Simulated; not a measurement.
## Geometry relaxation, with input and output: CH$_{7}$BFN (part 1 of 2)

The run: geometry relaxation of CH$_{7}$BFN. Method and program: RKS PBE/6-31G*.

The input holds or restrains some coordinates. It belongs to a series of runs on one base structure; here: pulled along the bonds that form and break, towards end A. Figures and captions count atoms from 1; the log counts them from 0 in places.

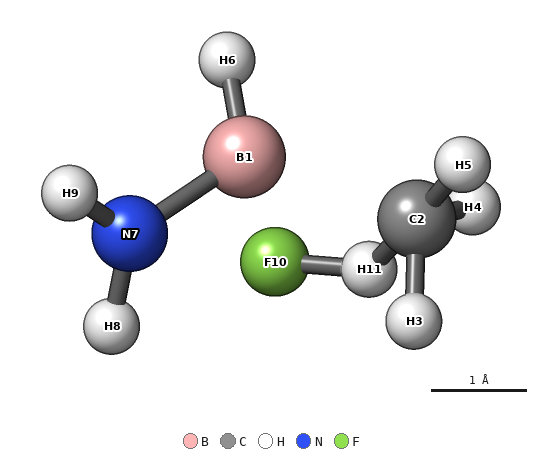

Fig. 1: The input geometry (ball-and-stick view, seen at a tilt; atoms are numbered from 1 in the order of the input). Bond lengths as drawn: B–H 1.19 Å, B–N 1.55 Å, C–H 1.11 to 1.18 Å, F–H 1.11 Å and H–N 1.06 Å.

**Summary**

- outcome: converged under the restraints of the input
- total energy: −6027.5296 eV
- mean-field energy: −6027.5296 eV
- largest force (length of the vector) at the end, held atoms and coordinates included: 0.559 eV/Å
- hardware: 1 thread of Arm Neoverse V1, 24 GiB of memory available, shared host
- wall time: 43 s
- peak memory: 0.15 GiB

**Input file**
```yaml
crystal:
  periodic: [false, false, false]
  atoms:
    - { symbol: B, position_ang: [0.0, 0.0, 0.0] }
    - { symbol: C, position_ang: [0.0, 0.0, 1.95] }
    - { symbol: H, position_ang: [-0.9996, -0.3092, 2.3205] }
    - { symbol: H, position_ang: [0.7676, -0.7111, 2.3205] }
    - { symbol: H, position_ang: [0.232, 1.0203, 2.3205] }
    - { symbol: H, position_ang: [1.0305, 0.0, -0.595] }
    - { symbol: "N", position_ang: [-1.3423, 0.0, -0.775] }
    - { symbol: H, position_ang: [-2.0112, -0.8164, -0.6764] }
    - { symbol: H, position_ang: [-1.5914, 0.8164, -1.4036] }
    - { symbol: F, position_ang: [-0.2075, -1.5233, 0.5108] }
    - { symbol: H, position_ang: [-0.149, -1.0941, 1.5278] }
basis:
  gaussian: { orbitals: "6-31G*" }
hamiltonian:
  xc: pbe
relax:
  f_tol: 0.15
  max_steps: 25
  restrain:
    - { distance: [0, 9], at: 2.52, k: 30.0 }
    - { distance: [10, 1], at: 2.31, k: 30.0 }
    - { distance: [0, 1], at: 1.6, k: 30.0 }
    - { distance: [10, 9], at: 0.92, k: 30.0 }
```

Command:
```bash
dft run input.yaml --threads 1 --pin off --max-ram 2048MiB --backend cpu --events-out ev --progress --plain --runs-dir out
```

**Log**
```
The last accepted step is kept in [file] (removed where the run ends without a failure and the disk answers)
Engine: dft, aarch64-unknown-linux-gnu
Functional definition: PBE
  parameter kappa = 0.804
  parameter beta = 0.06672455060314922
  exchange = pbe_x(kappa = kappa, mu = beta*pi^2/3)
  correlation = pbe_c(beta = beta)
936 factors; their error is unknown
mean field evaluation 1: about -6013.3526 eV, gradient 7.2e1 eV
mean field evaluation 2: about -5983.4664 eV, gradient 1.2e2 eV
mean field evaluation 4: about -6023.7901 eV, gradient 8.6e0 eV
mean field evaluation 8: about -6023.9752 eV, gradient 9.5e-2 eV
mean field evaluation 16: about -6023.9155 eV, gradient 6.3e-5 eV
mean field -6023.91547215 eV, -221.3748104451 hartree, gradient 6.3e-5 eV, S^2 0.000000; 0 other end points of the search recorded, 0 dependent functions left out
the calculation of the forces begins
reference -6023.91549471 eV, -221.3748112741 hartree; 17, 17 occupied and 57, 57 virtual orbitals, 936 factors
relax step   1: F+E_penalty+E_count = -6023.91547215 eV  Δ(F+E_penalty+E_count) = +0.000e0 eV  max|allowed force component| = 4.720e0 eV/Å  E_restraint = 33.58325758 eV  max|allowed force component, restraints' pulls added| = 3.603e1 eV/Å  Δτ_max = 0.0000 Å  (28 SCF iters, accepted)
  distance B 0 - F 9 = 1.6200 Å
  distance H 10 - C 1 = 1.1822 Å
  distance B 0 - C 1 = 1.9500 Å
  distance H 10 - F 9 = 1.1054 Å
these checks for a lower state are left out or cut short: starts, cluster_reference, orbital_swaps, neighbouring_geometries, increment
936 factors; their error is unknown
mean field -6024.83181321 eV, -221.4084853578 hartree, gradient 2.5e-5 eV, S^2 0.000000; 0 other end points of the search recorded, 0 dependent functions left out
[... from here on the field's lines of each further geometry are left out, up to the last ...]
relax step   2: F+E_penalty+E_count = -6024.83181321 eV  Δ(F+E_penalty+E_count) = -9.163e-1 eV  max|allowed force component| = 2.597e0 eV/Å  E_restraint = 17.78804037 eV  max|allowed force component, restraints' pulls added| = 2.522e1 eV/Å  Δτ_max = 0.1947 Å  (33 SCF iters, accepted)
relax step   3: F+E_penalty+E_count = -6024.79004088 eV  Δ(F+E_penalty+E_count) = +4.177e-2 eV  max|allowed force component| = 6.237e0 eV/Å  E_restraint = 7.39003314 eV  max|allowed force component, restraints' pulls added| = 1.500e1 eV/Å  Δτ_max = 0.1948 Å  (35 SCF iters, accepted)
relax step   4: F+E_penalty+E_count = -6025.06639094 eV  Δ(F+E_penalty+E_count) = -2.764e-1 eV  max|allowed force component| = 5.312e0 eV/Å  E_restraint = 2.07699087 eV  max|allowed force component, restraints' pulls added| = 7.976e0 eV/Å  Δτ_max = 0.1949 Å  (28 SCF iters, accepted)
relax step   5: F+E_penalty+E_count = -6025.78598064 eV  Δ(F+E_penalty+E_count) = -7.196e-1 eV  max|allowed force component| = 3.824e0 eV/Å  E_restraint = 0.24517622 eV  max|allowed force component, restraints' pulls added| = 3.195e0 eV/Å  Δτ_max = 0.1947 Å  (28 SCF iters, accepted)
relax step   6: F+E_penalty+E_count = -6026.70885315 eV  Δ(F+E_penalty+E_count) = -9.229e-1 eV  max|allowed force component| = 1.515e0 eV/Å  E_restraint = 0.00293649 eV  max|allowed force component, restraints' pulls added| = 1.533e0 eV/Å  Δτ_max = 0.1948 Å  (28 SCF iters, accepted)
relax step   7: F+E_penalty+E_count = -6027.14363499 eV  Δ(F+E_penalty+E_count) = -4.348e-1 eV  max|allowed force component| = 1.130e0 eV/Å  E_restraint = 0.01615491 eV  max|allowed force component, restraints' pulls added| = 1.130e0 eV/Å  Δτ_max = 0.1950 Å  (28 SCF iters, accepted)
relax step   8: F+E_penalty+E_count = -6027.33054642 eV  Δ(F+E_penalty+E_count) = -1.869e-1 eV  max|allowed force component| = 1.417e0 eV/Å  E_restraint = 0.00630248 eV  max|allowed force component, restraints' pulls added| = 1.417e0 eV/Å  Δτ_max = 0.1949 Å  (27 SCF iters, accepted)
relax step   9: F+E_penalty+E_count = -6027.44052458 eV  Δ(F+E_penalty+E_count) = -1.100e-1 eV  max|allowed force component| = 5.467e-1 eV/Å  E_restraint = 0.00549564 eV  max|allowed force component, restraints' pulls added| = 2.842e-1 eV/Å  Δτ_max = 0.2000 Å  (27 SCF iters, accepted)
relax step  10: F+E_penalty+E_count = -6027.47777755 eV  Δ(F+E_penalty+E_count) = -3.725e-2 eV  max|allowed force component| = 5.501e-1 eV/Å  E_restraint = 0.00477316 eV  max|allowed force component, restraints' pulls added| = 2.759e-1 eV/Å  Δτ_max = 0.1257 Å  (28 SCF iters, accepted)
relax step  11: F+E_penalty+E_count = -6027.50424408 eV  Δ(F+E_penalty+E_count) = -2.647e-2 eV  max|allowed force component| = 9.979e-1 eV/Å  E_restraint = 0.04136539 eV  max|allowed force component, restraints' pulls added| = 2.232e0 eV/Å  Δτ_max = 0.1906 Å  (35 SCF iters, rejected (line search))
relax step  12: F+E_penalty+E_count = -6027.50813167 eV  Δ(F+E_penalty+E_count) = -3.035e-2 eV  max|allowed force component| = 3.700e-1 eV/Å  E_restraint = 0.00639485 eV  max|allowed force component, restraints' pulls added| = 2.794e-1 eV/Å  Δτ_max = 0.0929 Å  (29 SCF iters, accepted)
relax step  13: F+E_penalty+E_count = -6027.52328730 eV  Δ(F+E_penalty+E_count) = -1.516e-2 eV  max|allowed force component| = 3.700e-1 eV/Å  E_restraint = 0.00578303 eV  max|allowed force component, restraints' pulls added| = 1.850e-1 eV/Å  Δτ_max = 0.0999 Å  (29 SCF iters, accepted)
the calculation of the forces begins
reference -6027.52964316 eV, -221.5076287797 hartree; 17, 17 occupied and 57, 57 virtual orbitals, 936 factors
relax step  14: F+E_penalty+E_count = -6027.52962055 eV  Δ(F+E_penalty+E_count) = -6.333e-3 eV  max|allowed force component| = 3.970e-1 eV/Å  E_restraint = 0.00508710 eV  max|allowed force component, restraints' pulls added| = 1.381e-1 eV/Å  Δτ_max = 0.1499 Å  (27 SCF iters, accepted)
  distance B 0 - F 9 = 2.5277 Å
  distance H 10 - C 1 = 2.3084 Å
  distance B 0 - C 1 = 1.5974 Å
  distance H 10 - F 9 = 0.9365 Å
936 factors; their error is unknown
mean field evaluation 128: about -6027.5296 eV, gradient 4.4e-4 eV
```

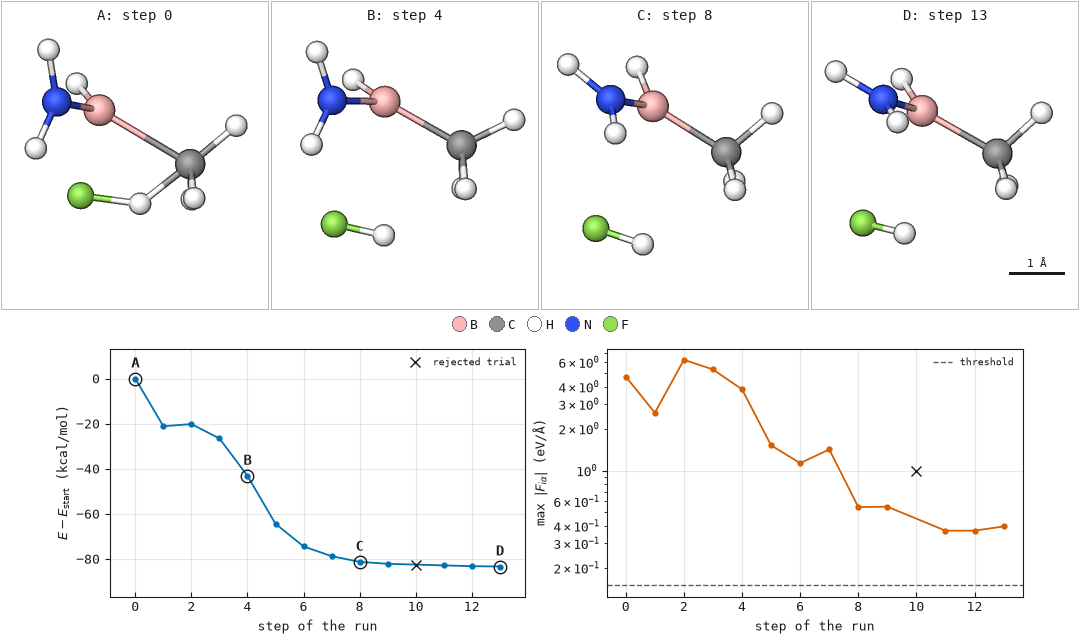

Fig. 2: Frames of the restrained relaxation (ball-and-stick view, seen at a tilt) above the curves, on which the letters mark them (the first geometry is step 0 here and step 1 in the log).

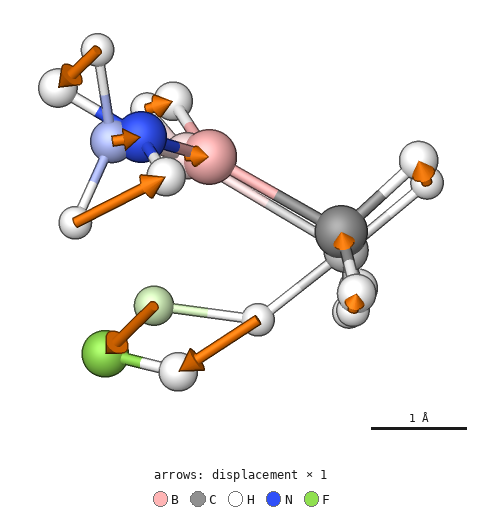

Fig. 3: Start (faint) and end (solid) with the displacements as orange arrows, at true length (ball-and-stick view, seen at a tilt). The two geometries are laid on each other by the best rigid fit. H8 moves most after the best rigid fit: 1.14 Å. Largest moves by element: H 1.14 Å, F 1.01 Å, N 0.31 Å, B 0.27 Å, C 0.26 Å. Among the contacts that change: C2–H11 1.182 → 2.308 Å, B1–C2 1.950 → 1.597 Å, F10–H11 1.105 → 0.936 Å, B1–N7 1.550 → 1.405 Å. Bonds break: C2–H11 (1.18 → 2.31 Å). Among the angles that change: H8–N7–H9 120.0° → 112.5°, B1–C2–H3 109.5° → 115.0°, H4–C2–H5 109.4° → 104.7°. The energy falls by 83.3 kcal/mol in 13 geometry steps. Largest force component: 4.7 eV/Å at the start, 0.4 eV/Å at the end. The line search rejected the trial step at point 10 (counted from 0) and went back. (Atoms are counted from 1 in the order of the input.)

```
mean field -6027.52962055 eV, -221.5076279487 hartree, gradient 1.6e-5 eV, S^2 0.000000; 1 other end points of the search recorded, 0 dependent functions left out
the calculation of the forces begins
reference -6027.52964316 eV, -221.5076287797 hartree; 17, 17 occupied and 57, 57 virtual orbitals, 936 factors
Total energy: -6027.52964316 eV, -221.5076287797 hartree
Atom 0 at    -0.092490     0.113837     0.199546 Å, force     0.077086     0.255136    -0.067345 eV/Å
Atom 1 at    -0.107856     0.179704     1.795492 Å, force    -0.017208    -0.046383    -0.113222 eV/Å
Atom 2 at    -1.082087    -0.059549     2.264620 Å, force    -0.003230     0.015891     0.015171 eV/Å
Atom 3 at     0.674645    -0.440408     2.270258 Å, force     0.001715    -0.010898    -0.015027 eV/Å
Atom 4 at     0.136714     1.217482     2.094591 Å, force    -0.016095    -0.003447     0.001800 eV/Å
Atom 5 at     0.942627     0.164057    -0.420690 Å, force    -0.001522    -0.009325     0.040845 eV/Å
Atom 6 at    -1.286692     0.206507    -0.534299 Å, force    -0.138066    -0.033094     0.077324 eV/Å
Atom 7 at    -2.210004     0.213627    -0.102184 Å, force    -0.006355    -0.018991     0.014240 eV/Å
Atom 8 at    -1.331824     0.195995    -1.550909 Å, force     0.087177     0.024325     0.015623 eV/Å
Atom 9 at     0.260804    -2.383360     0.367995 Å, force     0.228957    -0.397015    -0.319357 eV/Å
Atom 10 at    -0.174736    -2.025294     1.115680 Å, force    -0.212460     0.223801     0.349945 eV/Å
Dipole moment:    -0.476886     0.111585     0.127151 e Å
```

**Trajectory as extended XYZ (Å, eV, eV/Å), 14 frames, from step=1 to step=14**
```
11
Properties=species:S:1:pos:R:3:forces:R:3 step=1 energy=-6023.91547
B     0.0000    0.0000    0.0000   -3.3571  -2.2232   0.7947
C     0.0000    0.0000    1.9500    0.4589   4.7197   0.7415
H    -0.9996   -0.3092    2.3205   -0.1525   0.6566   0.4308
H     0.7676   -0.7111    2.3205    0.6152   0.6459   0.8139
H     0.2320    1.0203    2.3205   -0.0407  -0.5519   0.2743
H     1.0305    0.0000   -0.5950    0.5074   0.9170   0.1199
N    -1.3423    0.0000   -0.7750    1.2566   1.3172   0.2981
H    -2.0112   -0.8164   -0.6764    0.9205   1.6880  -0.1154
H    -1.5914    0.8164   -1.4036    0.0187  -1.5991   0.8386
F    -0.2075   -1.5233    0.5108   -0.0240  -3.8055  -2.1049
H    -0.1490   -1.0941    1.5278   -0.2031  -1.7647  -2.0915
```
